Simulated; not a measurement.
# 96B₂O₃–4CaO (mol %) glass at different cooling rates

Five cells of 117 atoms were melted with Guillot and Sator's pair potential (2007) with the boron terms of Wang and co-workers (2018) and cooled. Neighbours are counted within 1.9 Å of B in all cells; bars show the error that counting so few atoms brings.

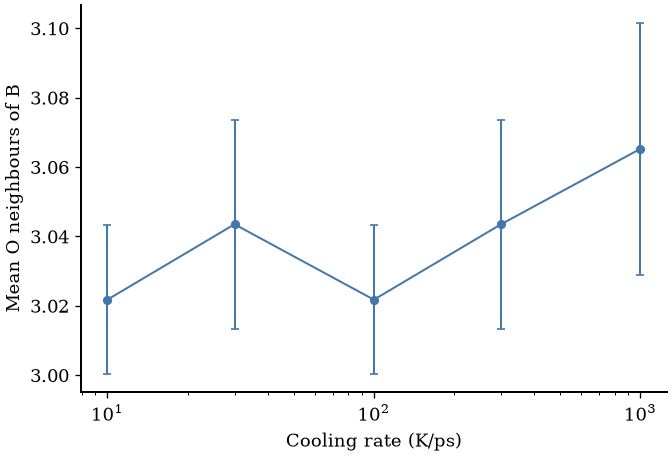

The mean number of O neighbours of a B atom stays between 3.02 and 3.07, with no trend beyond the scatter of cells this small.

Values given without a source come from calculations.

Wall times of the underlying runs (PBE, CaB46O70, 117 atoms, k-mesh 1×1×1, cutoff 420 eV), on shared hosts:

| run | hardware | wall time |
| --- | --- | --- |
| SCF | 4 threads of Intel Xeon 6975P-C (Granite Rapids) | 5.3 s |
| SCF and DOS | 4 threads of Arm Neoverse V2 | 21 s |
| SCF and DOS | 4 threads of Arm Neoverse V1 | 26 s |
| SCF | 4 threads of Arm Neoverse V2 | 11 s |
| SCF | 4 threads of Arm Neoverse V1 | 14 s |
